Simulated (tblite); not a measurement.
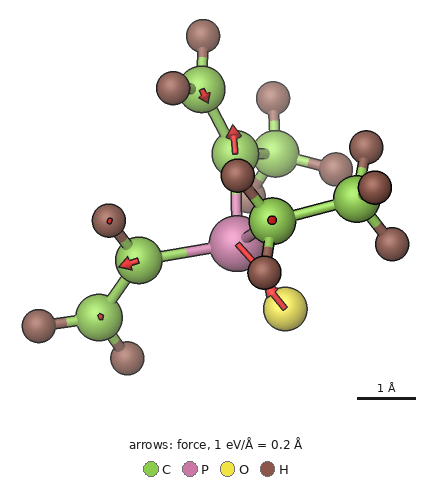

Starting geometry of C7H13OP with the computed forces as red arrows. A ball-and-stick model, seen from a free direction.

Computed with GFN2-xTB geometry optimisation, gas phase (tblite 0.8.0). 

Question: Is this structure relaxed? If not, where do the atoms go?

Answer: It isn't relaxed: the largest force vector, on the P atom, is 4.14 eV/Å. The final displacements have little in common with the starting forces (cosine between the two patterns 0.15). After 89 geometry steps the energy has fallen by 34.8 kJ/mol. The largest move after the best rigid fit is that of an H atom, 0.37 Å. By element the largest moves are H 0.37 Å, O 0.23 Å, C 0.16 Å, P 0.10 Å. Among the contacts that change: C–P 1.764 → 1.834 Å, O–P 1.526 → 1.467 Å, C–C 1.354 → 1.324 Å, C–P 1.830 → 1.848 Å. Among the angles between lasting bonds that change: O–P–C 120.0° → 113.8°, C–C–P 123.9° → 118.5°, P–C–C 113.3° → 108.6°. The run took 3 s on 1 thread of Intel(R) Xeon(R) Processor @ 2.50GHz, with other jobs on the host.
